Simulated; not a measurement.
```sh
dft run in.yaml --threads 2 --pin off --events-out ev --progress --plain --max-ram 4352MiB
```

```yaml
crystal:
  periodic: [false, false, false]
  atoms:
    - {symbol: Si, position_ang: [-1.443603, 0.695934, -0.763813]}
    - {symbol: N, position_ang: [0.278734, 0.255476, -0.340622]}
    - {symbol: Si, position_ang: [0.586071, -0.788726, 0.950154]}
    - {symbol: H, position_ang: [-1.405940, 0.461651, -2.290591]}
    - {symbol: H, position_ang: [-1.296196, 2.228146, -0.897354]}
    - {symbol: H, position_ang: [1.068132, 0.613662, -0.858023]}
    - {symbol: H, position_ang: [2.075938, -0.987342, 1.082800]}
    - {symbol: H, position_ang: [0.010491, -2.167744, 0.821959]}
    - {symbol: H, position_ang: [0.126384, -0.311066, 2.295479]}
basis:
  gaussian: {orbitals: "def2-TZVPPD.json"}
total_charge: -1
hamiltonian: {xc: {name: B3LYP}, dispersion: d4}
```

What structure does this define?

Formula H₆NSi₂⁻. SMILES: `[SiH2-]N[SiH3]`. It has no ring. Among its groups: Si–H bond, Si–N bond. The point group is Cs. Coordination: 1 Si trigonal pyramidal; 1 N trigonal planar; 1 Si tetrahedral.

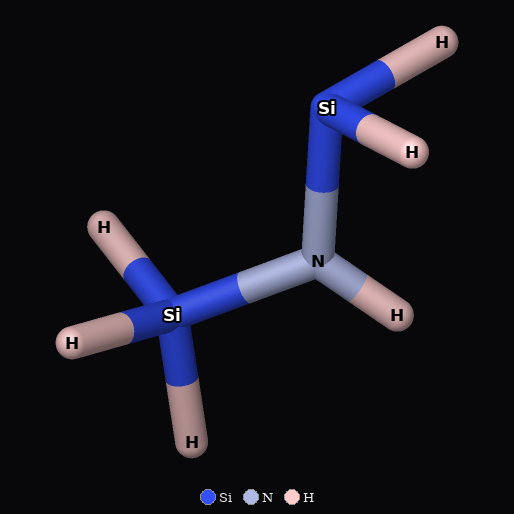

Run time: the B3LYP-D4/def2-TZVPPD run behind this (9 atoms in its input) needed 4.6 s of wall time on 2 threads of Arm Neoverse V1. The host was shared, and the program was a development build.
